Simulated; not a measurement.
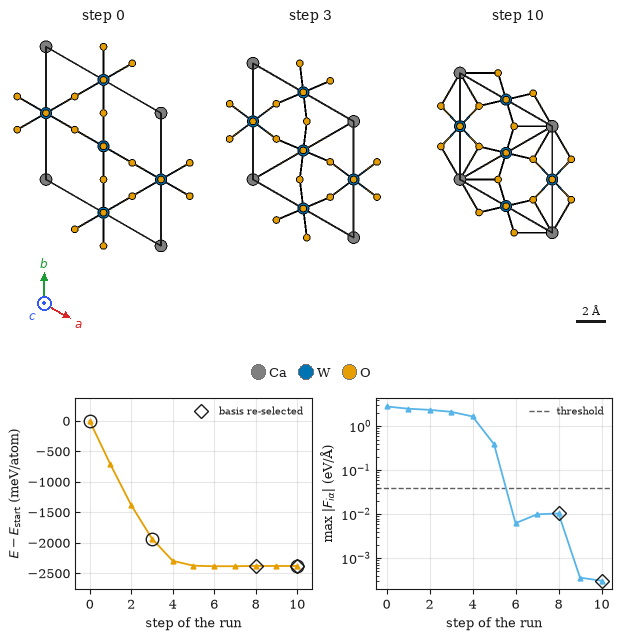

Frames of a relaxation of a crystal of CaW₃O₉ (a generated structure, set up in P6/mmm) (coarse preliminary run), marked on the history of the run. A ball-and-stick model of the cell of the calculation, seen along the c axis.

These are results of DFT PBE, scalar-relativistic, plane waves, PAW, not measurements.

Input file:
```yaml
crystal:
  lattice:
    - [9.2650174, 0.0, 0.0]
    - [-4.6325087, 8.02374044, 0.0]
    - [0.0, 0.0, 4.7549666]
  atoms:
    - { symbol: Ca, position: [0.0, 0.0, 0.5] }
    - { symbol: W, position: [0.5, 0.0, 0.0] }
    - { symbol: W, position: [0.5, 0.5, 0.0] }
    - { symbol: W, position: [0.0, 0.5, 0.0] }
    - { symbol: O, position: [0.5, 0.0, 0.5] }
    - { symbol: O, position: [0.5, 0.75, 0.0] }
    - { symbol: O, position: [0.5, 0.25, 0.0] }
    - { symbol: O, position: [0.25, 0.75, 0.0] }
    - { symbol: O, position: [0.75, 0.25, 0.0] }
    - { symbol: O, position: [0.5, 0.5, 0.5] }
    - { symbol: O, position: [0.25, 0.5, 0.0] }
    - { symbol: O, position: [0.75, 0.5, 0.0] }
    - { symbol: O, position: [0.0, 0.5, 0.5] }
basis:
  ecutwfc: 420
kpoints:
  mp_grid: { grid: [3, 3, 4] }
hamiltonian:
  xc: pbe
scf:
  occupations: { method: gaussian, width: 0.1 }
  lower_state_search: "off"
output:
  forces: true
  stress: true
  eigenvalues: true
relax:
  adjacent_minimum: "off"
  f_tol: 0.04
  max_steps: 70
  cell: { stress_tol: 0.4 }
```

Run as
```bash
dft run input.yaml --threads 1 --pin off --max-ram 2560MiB --backend cpu --events-out ev --progress --plain --runs-dir out
```

Describe the path.

Answer. Over 8 accepted moves (10 points after the start) the energy falls by 2378 meV per atom. Largest force component: 2.8 eV/Å at the start, 0.00031 eV/Å at the end. The pressure goes from −25.78 to 0.00 GPa. The SCF was repeated twice at an unchanged geometry on a basis and grid sized afresh for the cell, which shifted the energy by 4.5 meV per atom at most. The largest moves relative to the cell, 0.56 Å, are those of O6, O7, O8, O9, O11 and O12. O11 goes along [−1 −2 0]. Ca and W stay in place. The drawn cell changes as follows: a = b 9.265 → 7.428 Å (−19.8 %), c 4.755 → 3.819 Å (−19.7 %); the volume changes by −48.4 %. Some distances before and after: Ca1–O11 4.663 → 3.273 Å, Ca1–O10 4.633 → 3.714 Å, W2–O5 2.377 → 1.909 Å, W2–O6 2.316 → 1.939 Å. Among the angles between lasting bonds that change: O8–W4–O11 60.0° → 93.4°, O8–W4–O12 120.0° → 86.6°, W2–O9–W4 180.0° → 146.6°. The space group stays P6/mmm (No. 191). Cost: 2.7 min on 1 thread of Arm Neoverse V1, on a shared host, peak memory 0.6 GiB. Energy changes below include the shifts from bases selected anew. From step 0 to 3: O atoms move most (0.25 Å), volume −34.7 %, energy −1928 meV per atom. From step 3 to 10: O atoms move most (0.33 Å), volume −21.0 %, energy −450 meV per atom.

| step | E − E(0), meV/atom | largest force component, eV/Å | pressure, GPa | volume, Å³/atom | note |
| --- | --- | --- | --- | --- | --- |
| 0 | 0.00 | 2.8189 | -25.78 | 27.191 |  |
| 1 | -712.75 | 2.5071 | -28.34 | 23.812 |  |
| 2 | -1378.42 | 2.3607 | -27.92 | 20.619 |  |
| 3 | -1927.84 | 2.1308 | -21.69 | 17.764 |  |
| 4 | -2293.28 | 1.6736 | -2.58 | 14.917 |  |
| 5 | -2373.35 | 0.3911 | -1.65 | 14.347 |  |
| 6 | -2382.18 | 0.0063 | 0.59 | 14.040 |  |
| 7 | -2382.17 | 0.0100 | -0.17 | 14.090 |  |
| 8 | -2377.69 | 0.0104 | -0.70 | 14.090 | same geometry, new basis |
| 9 | -2378.00 | 0.0004 | 0.02 | 14.035 |  |
| 10 | -2377.77 | 0.0003 | 0.00 | 14.035 | same geometry, new basis |
